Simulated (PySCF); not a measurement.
NMR shielding calculation, with input and output: H2BrO2 (charge −1)

System: H2BrO2, charge −1, SMILES OO.[Br-].
Method: GIAO PBE0/aug-pcSseg-2 NMR shielding, non-relativistic, gas phase (PySCF 2.14.0).

The geometry comes from this level: PBE0-D3(BJ)/def2-TZVPD. Figures and captions count atoms from 1; the log counts them from 0 in places.

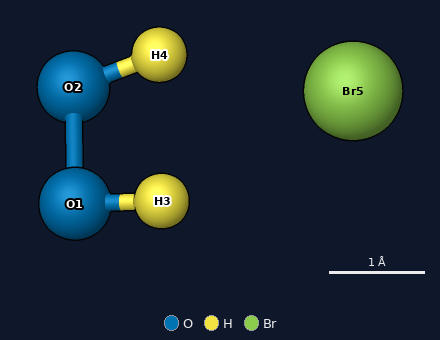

Figure 1. The structure (ball-and-stick view, seen at a tilt; atoms are numbered from 1 in the order of the input).

## Input
```
{"job": {"kind": "nmr", "xc": "PBE0", "basis": "aug-pcSseg-2"}, "charge": -1, "multiplicity": 1, "parts": [{"atoms": "0-3", "charge": 0, "multiplicity": 1}, {"atoms": "4-4", "charge": -1, "multiplicity": 1}]}
O      0.582843    -0.409631     0.818668
O     -0.566165     0.063121     0.097010
H      1.304883    -0.155668     0.198529
H     -0.137900     0.440125    -0.704668
Br     1.890456     0.835205    -1.829995
```

The first line tells a small driver script what to run in PySCF; the rest is the geometry in Å.

Run on 1 CPU thread, shared host.

Launched with:
```bash
OMP_NUM_THREADS=1 python <driver script> task.json out
```

## The program's output
```
coarse grid: 22640 points
cycle   1  E = -2725.3986312503  dE = -1.324e+00  |g| = 1.017e+00  |ddm| = 1.596e+00
cycle   2  E = -2725.4054174731  dE = -6.786e-03  |g| = 7.040e-01  |ddm| = 1.011e+00
cycle   3  E = -2725.4665559220  dE = -6.114e-02  |g| = 2.249e-01  |ddm| = 5.732e-01
cycle   4  E = -2725.4752032951  dE = -8.647e-03  |g| = 3.255e-02  |ddm| = 1.651e-01
cycle   5  E = -2725.4753830747  dE = -1.798e-04  |g| = 8.091e-03  |ddm| = 3.012e-02
cycle   6  E = -2725.4753952653  dE = -1.219e-05  |g| = 1.097e-03  |ddm| = 6.771e-03
cycle   7  E = -2725.4753953320  dE = -6.666e-08  |g| = 5.935e-04  |ddm| = 1.082e-03
final grid: 46240 points
cycle   8  E = -2725.4753957554  dE =  1.256e-07  |g| = 1.110e-03  |ddm| = 3.715e-03
cycle   9  E = -2725.4753951540  dE =  6.013e-07  |g| = 2.190e-03  |ddm| = 1.654e-03
cycle  10  E = -2725.4753959646  dE = -8.106e-07  |g| = 4.986e-05  |ddm| = 1.078e-03
cycle  11  E = -2725.4753959652  dE = -5.962e-10  |g| = 9.766e-06  |ddm| = 4.356e-05
converged SCF energy = -2725.4753959652

GIAO shielding tensors (ppm)
atom      isotropic    diamagn.    paramagn.     s11        s22        s33       span
  0 O      121.763     377.638    -255.876    -10.066     81.127    294.227    304.294
  1 O      124.612     378.730    -254.118     -5.879     83.308    296.406    302.285
  2 H       22.516      23.464      -0.948     11.248     21.089     35.210     23.962
  3 H       22.744      23.448      -0.704     11.626     21.615     34.991     23.366
  4 Br    3037.416    3129.059     -91.643   2931.459   3071.759   3109.029    177.570

== part 1 alone, relaxed ==
coarse grid: 3416 points
cycle   1  E = -151.4233429934  dE =  9.894e-02  |g| = 4.737e-01  |ddm| = 1.272e+00
cycle   2  E = -151.4183302516  dE =  5.013e-03  |g| = 5.104e-01  |ddm| = 5.920e-01
cycle   3  E = -151.4634691138  dE = -4.514e-02  |g| = 6.094e-02  |ddm| = 3.168e-01
cycle   4  E = -151.4640372702  dE = -5.682e-04  |g| = 6.190e-03  |ddm| = 3.351e-02
cycle   5  E = -151.4640434007  dE = -6.130e-06  |g| = 9.113e-04  |ddm| = 3.975e-03
final grid: 33160 points
cycle   6  E = -151.4568076399  dE = -3.420e-05  |g| = 2.695e-03  |ddm| = 1.961e-02
cycle   7  E = -151.4568075541  dE =  8.584e-08  |g| = 2.495e-03  |ddm| = 2.691e-03
cycle   8  E = -151.4568085752  dE = -1.021e-06  |g| = 3.909e-04  |ddm| = 1.543e-03
cycle   9  E = -151.4568086014  dE = -2.615e-08  |g| = 5.961e-05  |ddm| = 2.264e-04
cycle  10  E = -151.4568086018  dE = -4.649e-10  |g| = 6.466e-06  |ddm| = 2.842e-05
converged SCF energy = -151.4568086018

GIAO shielding tensors (ppm)
atom      isotropic    diamagn.    paramagn.     s11        s22        s33       span
  0 O      126.855     377.757    -250.903    -18.986     68.173    331.376    350.362
  1 O      126.854     377.757    -250.903    -18.989     68.173    331.378    350.368
  2 H       26.367      28.519      -2.152     20.910     24.195     33.996     13.086
  3 H       26.367      28.519      -2.152     20.910     24.195     33.996     13.086

== part 2 alone, relaxed ==
coarse grid: 7336 points
cycle   1  E = -2573.9364699076  dE = -1.414e+00  |g| = 8.855e-01  |ddm| = 7.445e-01
cycle   2  E = -2573.9561146559  dE = -1.964e-02  |g| = 3.970e-01  |ddm| = 8.158e-01
cycle   3  E = -2573.9810640176  dE = -2.495e-02  |g| = 1.296e-01  |ddm| = 4.701e-01
cycle   4  E = -2573.9849936664  dE = -3.930e-03  |g| = 5.423e-02  |ddm| = 1.482e-01
cycle   5  E = -2573.9851896013  dE = -1.959e-04  |g| = 3.458e-04  |ddm| = 2.164e-02
cycle   6  E = -2573.9851896455  dE = -4.420e-08  |g| = 1.422e-04  |ddm| = 9.272e-04
final grid: 13080 points
cycle   7  E = -2573.9851857226  dE =  3.956e-10  |g| = 1.946e-04  |ddm| = 3.537e-04
cycle   8  E = -2573.9851857207  dE =  1.920e-09  |g| = 2.728e-04  |ddm| = 3.375e-04
cycle   9  E = -2573.9851857298  dE = -9.159e-09  |g| = 1.911e-05  |ddm| = 1.510e-04
cycle  10  E = -2573.9851857300  dE = -1.241e-10  |g| = 1.086e-07  |ddm| = 2.278e-05
converged SCF energy = -2573.9851857300

GIAO shielding tensors (ppm)
atom      isotropic    diamagn.    paramagn.     s11        s22        s33       span
  0 Br    3127.269    3127.269       0.000   3127.269   3127.269   3127.269      0.000
```

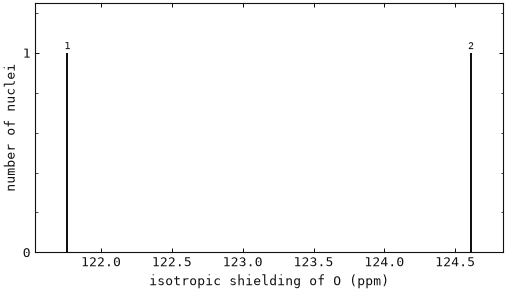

Figure 2. Isotropic shieldings of the oxygen nuclei in this fixed geometry, labelled by atom number; shielding grows to the right, so chemical shift grows to the left. The least shielded is O1 (121.8 ppm), the most shielded O2 (124.6 ppm).

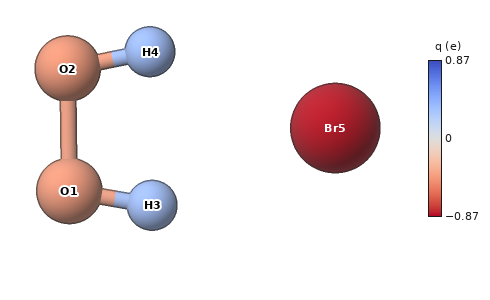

Figure 3. IAO charges, as the colour of each atom (ball-and-stick view, seen on its broad side; atoms are numbered from 1 in the order of the input). By element: O −0.43, H +0.34 and Br −0.83 e.

## Key numbers

- outcome: converged
- total energy: −2725.475396 hartree
- HOMO: −2.25 eV
- LUMO: 3.27 eV
- isotropic shielding, O: 121.8 to 124.6 ppm
- isotropic shielding, H: 22.5 to 22.7 ppm
- isotropic shielding, Br: 3037.4 ppm
- wall time: 21 s
- peak memory: 0.89 GiB

Spin–orbit coupling is left out, which matters for the heavy atoms.

Hardware: one thread of Arm Neoverse V2. The machine was shared with other jobs.
